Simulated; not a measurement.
**linear Ce chain: one chain at several levels of theory**

Wanted: the relaxed geometry and the open channels of the linear Ce chain, by several methods.

Calculated with an electronic-structure code; DFT PBE, plane waves, PAW; relaxation of a chain's period, in the first sound run; inputs show where later runs differ.

In doubt: a part-filled 4f shell, where there is one, can sit in one of many states, so energies may not be the lowest and differences between runs may mislead; derivatives with an open 4f shell can jump between states, which bears on forces and vibrations.

## Step 1: Set-up

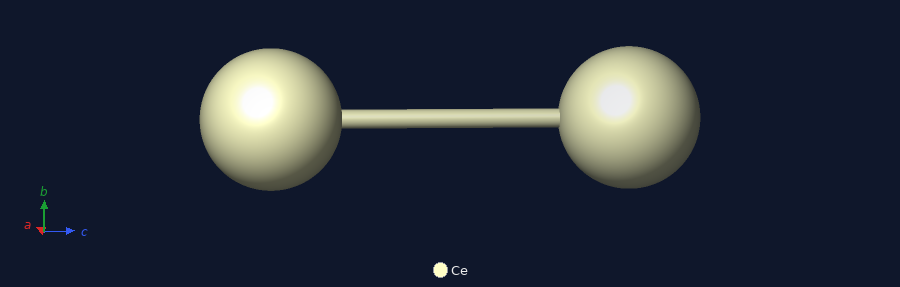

Start, viewed from the side, with the c axis across the page; cerium light yellow. Some periodic images of atoms are drawn too.

The cell holds 1 atom: 1 Ce. Cell: a = 7.500 Å, b = 7.500 Å, c = 3.794 Å, α = 90.0°, β = 90.0°, γ = 90.0°. Vacuum lies along a and b. The structure's axis is c.

## Step 2: Relaxation of atoms and period, level PBE, cutoff 420 eV

Band widths follow the bond lengths, so the chain is relaxed first. The atoms and the third cell vector are free; the box across stays fixed as vacuum. Moments are seeded so that a magnetic state can form if it lies lower. A Fermi-Dirac smearing is set since the result may be a metal. The pressure printed is a third of the stress's trace over the whole box, vacuum included; only the stress along the axis is relaxed.

Input file input.yaml:

```yaml
crystal:
  lattice:
    - [7.5, 0.0, 0.0]
    - [0.0, 7.5, 0.0]
    - [0.0, 0.0, 3.7944]
  atoms:
    - { symbol: Ce, position: [0.5, 0.5, 0.0], spin: 1.0 }
magnetization:
  spin_polarized: true
kpoints:
  mp_grid: { grid: [1, 1, 22] }
scf:
  occupations: { method: fermi_dirac, width: 0.05 }
hamiltonian:
  xc: pbe
relax:
  cell: { fix: [a, b, alpha, beta, gamma] }
  max_steps: 60
```

The run is started by

```
> dft run input.yaml --threads 4 --pin off --max-ram 8192MiB --backend cpu --events-out ev --progress --plain --runs-dir out
```

Numbers of over 12 decimals in the logs are rounded to 6 here.

Log:

```text
band count auto-derived: 16 (N_el = 12.0; filled up to band 6; 11 by the electrons, moments and atoms)
Engine: dft, aarch64-unknown-linux-gnu
Pseudopotentials: kind: paw
Pseudopotential: Ce, paw, valence charge 12, recommended cutoff 420 eV (normal), Ce.paw
Functional definition: PBE
  parameter kappa = 0.804
  parameter beta = 0.066725
  exchange = pbe_x(kappa = kappa, mu = beta*pi^2/3)
  correlation = pbe_c(beta = beta)
Crystal: 1 atoms, lattice volume = 213.435 Å³
Basis set: ecut = 420 eV, 4157 PW (Γ), exchange–correlation on 108×108×54 points (8 copies of the dense FFT grid, shifted against one another)
Bands: 16, of which v1, the nominal top of the filled ones, is band 6 counted from 1 (5 counted from 0)
Symmetry: 16 space group operations
Space group: P4/mmm (ITA 123), of the structure as read, at distance tolerance 6.0e-5 Å
Magnetic group: BNS 123.339 (UNI 999), of the structure as read, at distance tolerance 6.0e-5 Å
k-points: 12 of 22
Non-local potential: Ce, projectors of the file, l = 0: 3, l = 1: 2, l = 2: 2, l = 3: 3
PAW form: soft (Blöchl's): semilocal exchange-correlation on the pseudo side does not see the compensation charge
PAW one-centre angular grid: Ce, 590 points (default); XC on 64 Gauss nodes
Initial density: superposition of atomic densities (neutral atoms: chi_scale 0, normalization atom)
Starting moments: Σ|m| = 1 μB on 1 of 1 site
Initial wavefunctions: pseudopotential atomic-orbital guess
Functional: x = pbe(κ = 0.804, μ = 0.219515), c = pbe(β = 0.066725)
SCF iter   1: F=—  HF=-6572.038398 eV  |F-HF|=—  |Δ(HF+E_count)|=         —  Δρ=2.47e-2 (↑2.47e-2 ↓1.87e-2)  dr2=1.76e0  dr2_m=8.11e-1  M=1.490 μB ∫|m|=1.490 μB  β_m=0.30  ethr=3.10e-3  ⟨swp⟩=4.5  Hψ=1790  notcnv=0
Mixer restart at iter 1: flushing history
preconditioner: auto → LDOS  [metal: Δε(μ)=0.011 eV  Ē_g=1.150 eV  σ=0.050 eV  W_gap=0.06  n_scr=14 (ndim 8)  ℏωp=5.1 eV  f_vac=0.405  D(μ)=19.65/eV (n_scr^D=240)]
spin=Collinear: LDOS preconditioning applied to the charge; magnetization (m = ρ↑ − ρ↓) channel mixes plain (no charge-response kernel on spin).
SCF iter   2: F=—  HF=-6572.065086 eV  |F-HF|=—  |Δ(HF+E_count)|=   2.67e-2  Δρ=1.78e-2 (↑1.78e-2 ↓1.28e-2)  dr2=7.38e-1  dr2_m=4.12e-1  M=1.640 μB ∫|m|=1.640 μB  β_m=0.60  ethr=3.10e-3  ⟨swp⟩=2.1  Hψ=743  notcnv=0  defer=6
SCF iter   3: F=—  HF=-6572.423219 eV  |F-HF|=—  |Δ(HF+E_count)|=   3.58e-1  Δρ=4.65e-3 (↑4.65e-3 ↓4.33e-3)  dr2=2.62e-2  dr2_m=3.34e-2  M=2.325 μB ∫|m|=2.325 μB  β_m=0.80  ethr=3.10e-3  ⟨swp⟩=2.7  Hψ=856  notcnv=0
SCF iter   4: F=—  HF=-6572.698227 eV  |F-HF|=—  |Δ(HF+E_count)|=         —  Δρ=5.67e-3 (↑5.67e-3 ↓3.02e-3)  dr2=1.92e-2  dr2_m=2.67e-2  M=2.767 μB ∫|m|=2.767 μB  β_m=1.00  ethr=2.18e-4  ⟨swp⟩=3.1  Hψ=1002  notcnv=0
Mixer restart at iter 4: flushing history
SCF iter   5: F=—  HF=-6572.687547 eV  |F-HF|=—  |Δ(HF+E_count)|=   1.07e-2  Δρ=1.36e-3 (↑1.07e-3 ↓1.36e-3)  dr2=1.60e-3  dr2_m=2.58e-3  M=2.833 μB ∫|m|=2.833 μB  β_m=0.80  ethr=4.17e-4  ⟨swp⟩=3.7  Hψ=854  notcnv=0
SCF iter   6: F=—  HF=-6572.692581 eV  |F-HF|=—  |Δ(HF+E_count)|=   5.03e-3  Δρ=7.04e-4 (↑6.45e-4 ↓7.04e-4)  dr2=4.48e-4  dr2_m=8.32e-4  M=2.839 μB ∫|m|=2.839 μB  β_m=0.84  ethr=1.34e-5  ⟨swp⟩=2.7  Hψ=762  notcnv=0
SCF iter   7: F=—  HF=-6572.694857 eV  |F-HF|=—  |Δ(HF+E_count)|=   2.28e-3  Δρ=1.33e-4 (↑1.33e-4 ↓5.88e-5)  dr2=4.11e-5  dr2_m=5.99e-6  M=2.841 μB ∫|m|=2.841 μB  β_m=0.84  ethr=3.73e-6  ⟨swp⟩=2.4  Hψ=770  notcnv=0
SCF iter   8: F=—  HF=-6572.695673 eV  |F-HF|=—  |Δ(HF+E_count)|=   8.16e-4  Δρ=3.30e-5 (↑3.30e-5 ↓2.75e-5)  dr2=1.63e-5  dr2_m=8.18e-7  M=2.839 μB ∫|m|=2.839 μB  β_m=0.92  ethr=3.42e-7  ⟨swp⟩=2.0  Hψ=670  notcnv=0
SCF iter   9: F=—  HF=-6572.695688 eV  |F-HF|=—  |Δ(HF+E_count)|=   1.46e-5  Δρ=2.78e-5 (↑2.78e-5 ↓1.97e-5)  dr2=2.91e-6  dr2_m=9.25e-7  M=2.839 μB ∫|m|=2.839 μB  β_m=0.96  ethr=1.36e-7  ⟨swp⟩=1.9  Hψ=426  notcnv=0
SCF iter  10: F=—  HF=-6573.016762 eV  |F-HF|=—  |Δ(HF+E_count)|=         —  Δρ=1.12e-2 (↑1.12e-2 ↓2.21e-5)  dr2=5.48e-2  dr2_m=6.09e-2  M=2.845 μB ∫|m|=2.845 μB  β_m=1.00  ethr=2.43e-8  ⟨swp⟩=2.1  Hψ=548  notcnv=0
Mixer restart at iter 10: flushing history
SCF iter  11: F=—  HF=-6572.689213 eV  |F-HF|=—  |Δ(HF+E_count)|=   3.28e-1  Δρ=7.71e-4 (↑5.70e-4 ↓7.71e-4)  dr2=5.47e-4  dr2_m=6.51e-4  M=2.842 μB ∫|m|=2.842 μB  β_m=0.96  ethr=4.17e-4  ⟨swp⟩=3.4  Hψ=876  notcnv=0
SCF iter  12: F=—  HF=-6572.691070 eV  |F-HF|=—  |Δ(HF+E_count)|=         —  Δρ=3.58e-4 (↑3.58e-4 ↓1.53e-4)  dr2=6.81e-5  dr2_m=1.17e-4  M=2.838 μB ∫|m|=2.838 μB  β_m=0.96  ethr=4.56e-6  ⟨swp⟩=2.1  Hψ=768  notcnv=0
Mixer restart at iter 12: flushing history
SCF iter  13: F=—  HF=-6572.691403 eV  |F-HF|=—  |Δ(HF+E_count)|=         —  Δρ=1.68e-4 (↑1.68e-4 ↓5.39e-5)  dr2=1.45e-5  dr2_m=2.24e-5  M=2.838 μB ∫|m|=2.838 μB  ethr=5.67e-7  ⟨swp⟩=2.0  Hψ=564  notcnv=0
Mixer restart at iter 13: flushing history
SCF iter  14: F=—  HF=-6572.695691 eV  |F-HF|=—  |Δ(HF+E_count)|=         —  Δρ=7.53e-6 (↑7.53e-6 ↓2.61e-6)  dr2=1.15e-7  dr2_m=3.69e-8  M=2.838 μB ∫|m|=2.838 μB  β_m=0.96  ethr=2.43e-8  ⟨swp⟩=6.2  Hψ=1394  notcnv=0
SCF iter  15: F=—  HF=-6572.695692 eV  |F-HF|=—  |Δ(HF+E_count)|=   3.45e-7  Δρ=2.52e-6 (↑2.52e-6 ↓1.78e-6)  dr2=4.25e-8  dr2_m=2.59e-9  M=2.838 μB ∫|m|=2.838 μB  β_m=0.98  ethr=9.59e-10  ⟨swp⟩=2.1  Hψ=761  notcnv=0
SCF iter  16: F=—  HF=-6572.695692 eV  |F-HF|=—  |Δ(HF+E_count)|=   3.99e-8  Δρ=2.25e-6 (↑2.25e-6 ↓1.36e-6)  dr2=6.15e-9  dr2_m=5.77e-9  M=2.838 μB ∫|m|=2.838 μB  β_m=0.99  ethr=3.55e-10  ⟨swp⟩=2.0  Hψ=462  notcnv=0
iter 17 did not close the SCF: its close was put off for a magnetic moment that had not settled (scf_convergence_deferred on its scf_iter line)
SCF iter  17: F=-6572.695692 eV  HF=-6572.695692 eV  |F-HF|=6.51e-8  |Δ(HF+E_count)|=   1.97e-8  Δρ=5.27e-6 (↑5.27e-6 ↓2.27e-7)  dr2=7.05e-8  dr2_m=1.29e-8  M=2.838 μB ∫|m|=2.838 μB  β_m=0.92  ethr=5.13e-11  ⟨swp⟩=2.0  Hψ=1082  notcnv=0
SCF iter  18: F=-6572.695692 eV  HF=-6572.695692 eV  |F-HF|=9.52e-10  |Δ(HF+E_count)|=   3.17e-9  Δρ=5.59e-7 (↑5.59e-7 ↓1.18e-7)  dr2=1.11e-9  dr2_m=1.10e-10  M=2.838 μB ∫|m|=2.838 μB  ethr=5.13e-11  ⟨swp⟩=2.0  Hψ=986  notcnv=0
SCF 1 converged in 18 iterations: F = -6572.695692 eV  dr2 = 1.11e-9
  greatest PAW one-centre occupation: 0.979 electrons in one spin orbital (limit 2), on the Ce atom at site 0 (counted from 0), in its partial waves of l = 0
[...]
relax step   7: F+E_penalty+E_count = -6573.33706636 eV  Δ(F+E_penalty+E_count) = -7.347e-2 eV  max|allowed force component| = 0.000e0 eV/Å  Δτ_max = 0.0000 Å  P = -0.524 GPa  Ω = 153.749 Å³  energy of the carried Pulay correction = +1.575e-3 eV  fix = [a, b, alpha, beta, gamma]  reactions: a -0.724, b -0.724 GPa  (13 SCF iters, dr2 threshold 1.00e-7 eV, accepted)
[...]
relax step   8: F+E_penalty+E_count = -6573.33697790 eV  Δ(F+E_penalty+E_count) = +8.845e-5 eV  max|allowed force component| = 0.000e0 eV/Å  Δτ_max = 0.0000 Å  P = -0.429 GPa  Ω = 152.902 Å³  energy of the carried Pulay correction = +1.603e-3 eV  fix = [a, b, alpha, beta, gamma]  (10 SCF iters, dr2 threshold 3.80e-8 eV, rejected (line search))
[...]
relax step   9: F+E_penalty+E_count = -6573.33721744 eV  Δ(F+E_penalty+E_count) = -1.511e-4 eV  max|allowed force component| = 0.000e0 eV/Å  Δτ_max = 0.0000 Å  P = -0.484 GPa  Ω = 153.392 Å³  energy of the carried Pulay correction = +1.587e-3 eV  fix = [a, b, alpha, beta, gamma]  reactions: a -0.726, b -0.726 GPa  (13 SCF iters, accepted)
Basis set: ecut = 420 eV, 3041 PW (Γ), exchange–correlation on 108×108×40 points (8 copies of the dense FFT grid, shifted against one another)
Initial wavefunctions: pseudopotential atomic-orbital guess (no wavefunctions were taken with the density)
iter 1 solved again at ethr=2.36e-7 eV; its pass at ethr=3.10e-3 eV (dr2=2.83e-5 eV) is discarded
SCF iter   1: F=—  HF=-6573.336692 eV  |F-HF|=—  |Δ(HF+E_count)|=         —  Δρ=4.13e-5 (↑4.13e-5 ↓3.53e-5)  dr2=1.02e-6  dr2_m=8.79e-7  M=1.743 μB ∫|m|=1.744 μB  β_m=0.65  ethr=2.36e-7  ⟨swp⟩=3.6  Hψ=3028  notcnv=0
preconditioner: auto → LDOS  [metal: Δε(μ)=0.052 eV  Ē_g=1.869 eV  σ=0.050 eV  W_gap=0.25  n_scr=12 (ndim 8)  ℏωp=6.0 eV  f_vac=0.440  D(μ)=5.12/eV (n_scr^D=34)]
spin=Collinear: LDOS preconditioning applied to the charge; magnetization (m = ρ↑ − ρ↓) channel mixes plain (no charge-response kernel on spin).
SCF iter   2: F=—  HF=-6573.336696 eV  |F-HF|=—  |Δ(HF+E_count)|=   4.63e-6  Δρ=1.63e-5 (↑1.63e-5 ↓1.30e-5)  dr2=3.80e-7  dr2_m=1.09e-7  M=1.743 μB ∫|m|=1.744 μB  β_m=0.63  ethr=8.52e-9  ⟨swp⟩=2.3  Hψ=533  notcnv=0
SCF iter   3: F=—  HF=-6573.336697 eV  |F-HF|=—  |Δ(HF+E_count)|=   5.21e-7  Δρ=3.04e-6 (↑2.49e-6 ↓3.04e-6)  dr2=6.54e-9  dr2_m=8.82e-9  M=1.743 μB ∫|m|=1.744 μB  β_m=0.67  ethr=3.16e-9  ⟨swp⟩=3.0  Hψ=561  notcnv=0
SCF iter   4: F=—  HF=-6573.336697 eV  |F-HF|=—  |Δ(HF+E_count)|=   2.38e-8  Δρ=9.70e-7 (↑9.70e-7 ↓7.56e-7)  dr2=8.62e-10  dr2_m=3.99e-10  M=1.743 μB ∫|m|=1.744 μB  β_m=0.73  ethr=5.45e-11  ⟨swp⟩=2.0  Hψ=545  notcnv=0
SCF iter   5: F=—  HF=-6573.336697 eV  |F-HF|=—  |Δ(HF+E_count)|=   1.13e-8  Δρ=8.30e-7 (↑8.30e-7 ↓8.05e-7)  dr2=6.18e-10  dr2_m=7.17e-10  M=1.743 μB ∫|m|=1.744 μB  β_m=0.86  ethr=7.18e-12  ⟨swp⟩=2.0  Hψ=592  notcnv=0
SCF iter   6: F=—  HF=-6573.336697 eV  |F-HF|=—  |Δ(HF+E_count)|=   5.81e-9  Δρ=6.02e-7 (↑6.02e-7 ↓3.22e-7)  dr2=2.79e-10  dr2_m=1.89e-10  M=1.743 μB ∫|m|=1.744 μB  β_m=0.93  ethr=5.15e-12  ⟨swp⟩=2.0  Hψ=585  notcnv=0
SCF iter   7: F=—  HF=-6573.336697 eV  |F-HF|=—  |Δ(HF+E_count)|=   4.78e-8  Δρ=4.21e-7 (↑4.21e-7 ↓3.34e-7)  dr2=1.57e-10  dr2_m=1.44e-10  M=1.743 μB ∫|m|=1.744 μB  β_m=0.97  ethr=2.32e-12  ⟨swp⟩=2.6  Hψ=670  notcnv=0
SCF iter   8: F=—  HF=-6573.336697 eV  |F-HF|=—  |Δ(HF+E_count)|=   1.34e-9  Δρ=3.42e-7 (↑3.42e-7 ↓2.89e-7)  dr2=9.85e-11  dr2_m=1.18e-10  M=1.743 μB ∫|m|=1.744 μB  β_m=0.97  ethr=1.31e-12  ⟨swp⟩=2.0  Hψ=575  notcnv=0
SCF iter   9: F=—  HF=-6573.336697 eV  |F-HF|=—  |Δ(HF+E_count)|=  4.94e-10  Δρ=1.87e-7 (↑1.87e-7 ↓1.37e-7)  dr2=2.55e-11  dr2_m=2.88e-11  M=1.743 μB ∫|m|=1.744 μB  β_m=0.99  ethr=1.00e-12  ⟨swp⟩=2.4  Hψ=612  notcnv=0
SCF iter  10: F=—  HF=-6573.336697 eV  |F-HF|=—  |Δ(HF+E_count)|=  9.00e-11  Δρ=5.23e-8 (↑4.27e-8 ↓5.23e-8)  dr2=1.15e-11  dr2_m=2.18e-12  M=1.743 μB ∫|m|=1.744 μB  β_m=0.99  ethr=1.00e-12  ⟨swp⟩=2.7  Hψ=593  notcnv=0
SCF iter  11: F=—  HF=-6573.336697 eV  |F-HF|=—  |Δ(HF+E_count)|=  1.00e-11  Δρ=2.07e-8 (↑2.07e-8 ↓1.25e-8)  dr2=6.03e-13  dr2_m=2.14e-13  M=1.743 μB ∫|m|=1.744 μB  β_m=1.00  ethr=1.00e-12  ⟨swp⟩=1.5  Hψ=419  notcnv=0
SCF iter  12: F=—  HF=-6573.336697 eV  |F-HF|=—  |Δ(HF+E_count)|=  3.64e-12  Δρ=1.25e-8 (↑1.25e-8 ↓6.68e-9)  dr2=1.90e-13  dr2_m=9.88e-14  M=1.743 μB ∫|m|=1.744 μB  β_m=0.94  ethr=1.00e-12  ⟨swp⟩=4.0  Hψ=1343  notcnv=0
SCF iter  13: F=-6573.336697 eV  HF=-6573.336697 eV  |F-HF|=1.82e-12  |Δ(HF+E_count)|=  1.82e-12  Δρ=1.52e-8 (↑1.52e-8 ↓2.17e-9)  dr2=4.10e-13  dr2_m=8.07e-14  M=1.743 μB ∫|m|=1.744 μB  ethr=1.00e-12  ⟨swp⟩=3.5  Hψ=1199  notcnv=0
SCF 10 converged in 13 iterations: F = -6573.336697 eV  dr2 = 4.10e-13
relax step  10: F+E_penalty+E_count = -6573.33669692 eV  Δ(F+E_penalty+E_count) = +5.205e-4 eV  max|allowed force component| = 0.000e0 eV/Å  Δτ_max = 0.0000 Å  P = -0.487 GPa  Ω = 153.392 Å³  fix = [a, b, alpha, beta, gamma]  reactions: a -0.729, b -0.729 GPa  stress off target by 3.67e-3 GPa on what of the cell is left free  SCF on the basis re-selected at this cell (its energy is not comparable with the rows above)  (13 SCF iters)
basis re-selected at this cell: Δ(F+E_penalty+E_count) = +5.205e-4 eV, ΔP = -0.003 GPa vs the last step (what re-selecting the basis moved, of the pressure what is left beyond the Pulay correction that the steps carried, after the strain that the cell walked since its last selection, with what the two solves' SCF thresholds leave and, on support functions, any second-order correction that the steps lacked; it is no measure of the basis error at this ecutwfc). The dense FFT grid was sized anew with the basis: this SCF ran on 54×54×20 points, the steps before it on 54×54×27, so part of this shift can come from that change (see relax.cell in the input reference). [rest of the remark cut]
SCF converged after 13 iterations
Magnetization: 1.7431 μB (6.8716 up, 5.1284 down)
Absolute magnetization: 1.7439 μB (∫|ρ↑−ρ↓|, with the PAW one-centre terms)
Spin contamination: 0.0085 ħ² per cell (⟨S²⟩ above its minimum at these occupations)
Per-site moments (μB) at R_I (Å): [(1.309536, 1.124875)]
Free energy (F): -6573.336697 eV
Harris-Foulkes:  -6573.336697 eV  (|F-HF|=1.82e-12)
Internal energy: -6573.289831 eV  (E = F + TS)
E sigma→0 (E₀):  -6573.313264 eV
Entropy (-TS):   -0.046865 eV (-46.865 meV/atom)
Fermi energy:    0.393543 eV
--- Per-component energies (eV) ---
  E_band       = -172.073746
  E_kinetic    = 364.916150
  E_local      = -1487.337481  (includes V_loc(G=0)·N_el)
  E_nonlocal   = -27.909769
  E_hartree    = 594.241236
  E_xc         = -217.886296
  E_vxc        = -240.990919  (∫ρ·V_xc dr)
  E_paw        = -5483.942021  (= ΣΔE_a)
  E_vpaw       = 30.765821  (= ΣTr[D̂ρ^β])
  E_aug_tail   = 0.000000  (compensation charges beyond the density's cutoff)
  E_ewald      = -315.371651
  E_smearing   = -0.046865  (= −TS)
  E_closure    = 0.000000  (closes the sum)
  Σ components = -6573.336697   (vs F -6573.336697, Δ=0.00e0)
--- Forces (eV/Å), atoms counted from 1 ---
  atom   1  Ce     0.00000000     0.00000000     0.00000000
  max |Σ_I F_I| component: 9.47e-30 eV/Å
--- Stress (GPa, compression-positive) ---
       -0.728749       0.000000       0.000000
        0.000000      -0.728749       0.000000
        0.000000       0.000000      -0.003667
  P = ⅓ Tr σ = -0.4871 GPa (-4.871 kbar)
--- Relaxed structure (9 steps of the walk, 8 accepted, 1 SCFs on fresh bases) ---
  F+E_penalty+E_count = -6573.33669692 eV   max|allowed force component| = 0.000e0 eV/Å   (the final SCF, on the basis selected at the relaxed cell)
  cell:  # Å, volume = 153.3920 Å³
    - [7.5, 0.0, 0.0]
    - [0.0, 7.5, 0.0]
    - [0.0, 0.0, 2.726969]
  atoms:
    - { symbol: Ce, position: [0.5, 0.5, 0.0] }
```

The job ended after 21 s (4 threads of Arm Neoverse V2, shared host; peak memory 0.5 GiB; 73 s of CPU time).

Step by step:

| step | energy less that of the first step (eV) | largest force component (eV/Å) | pressure (GPa) | volume (Å³) |
| --- | --- | --- | --- | --- |
| 1 | 0.0000 | 0.0000 | -1.11 | 213.44 |
| 2 | -0.0901 | 0.0000 | -1.11 | 206.57 |
| 3 | -0.2216 | 0.0000 | -1.08 | 196.17 |
| 4 | -0.3414 | 0.0000 | -0.99 | 185.50 |
| 5 | -0.4415 | 0.0000 | -1.07 | 174.83 |
| 6 | -0.5679 | 0.0000 | -1.00 | 164.42 |
| 7 | -0.6414 | 0.0000 | -0.52 | 153.75 |
| 8 | -0.6413 | 0.0000 | -0.43 | 152.90 |
| 9 | -0.6415 | 0.0000 | -0.48 | 153.39 |
| 10* | -0.6410 | 0.0000 | -0.49 | 153.39 |

Relaxation steps marked * repeat the geometry before them on a plane-wave basis chosen anew for their cell, so energy and pressure can jump there. Relaxation step 8 was tried and not accepted.

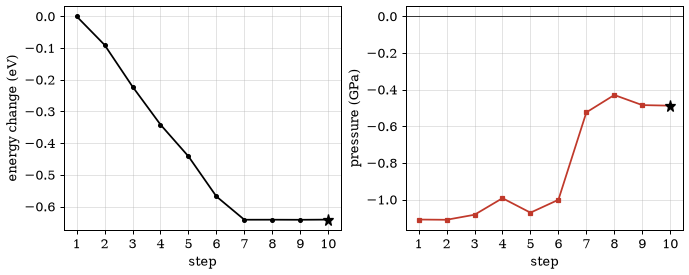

Energy and pressure along the relaxation. Stars mark steps on a basis chosen anew.

| cell as run | before | after | change |
| --- | --- | --- | --- |
| c (Å) | 3.794 | 2.727 | -28.1 % |

The relaxed structure:

```cif
data_structure
_symmetry_space_group_name_H-M 'P 1'
_symmetry_Int_Tables_number 1
_cell_length_a 7.5000
_cell_length_b 7.5000
_cell_length_c 2.7270
_cell_angle_alpha 90.000
_cell_angle_beta 90.000
_cell_angle_gamma 90.000
_cell_volume 153.39
loop_
_atom_site_label
_atom_site_type_symbol
_atom_site_fract_x
_atom_site_fract_y
_atom_site_fract_z
_atom_site_occupancy
Ce1 Ce 0.50000 0.50000 0.00000 1
```

Numbers from this step:

| Property | Result |
| --- | --- |
| energy at zero smearing | -6573.3133 eV |
| total moment | 1.743 μB |
| absolute moment | 1.744 μB |
| cell length along the wire | 2.727 Å |

Site moment by atom:

| atom | site moment (μB) |
| --- | --- |
| Ce1 | 1.31 |

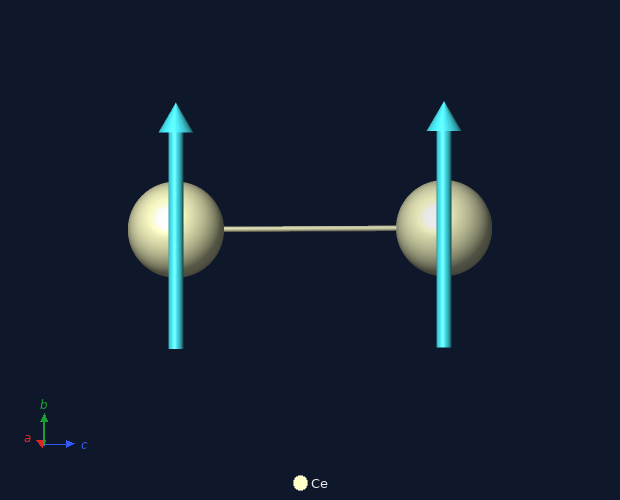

Site moment as arrows, the longest 1.31 μB. Up and down stand for the sign. Arrows give size and sign along the axis of quantisation, drawn up and down the page. Some periodic images of atoms are drawn too.

The cell's length comes to 2.727 Å with an absolute moment of 1.74 μB a cell. That is -28 % against the start, more than a small adjustment.

(Part 1 of 5 ends here.)

[Logs are printed without paths, hosts, clocks, repeated set-up lines and the standing remarks that a program may print on its own settings, such as how far it seeks lower states.]

[Hosts, paths, dates, database ids (printed as entryN), source tags and the programs' standing remarks are cut or masked in the printed files.]
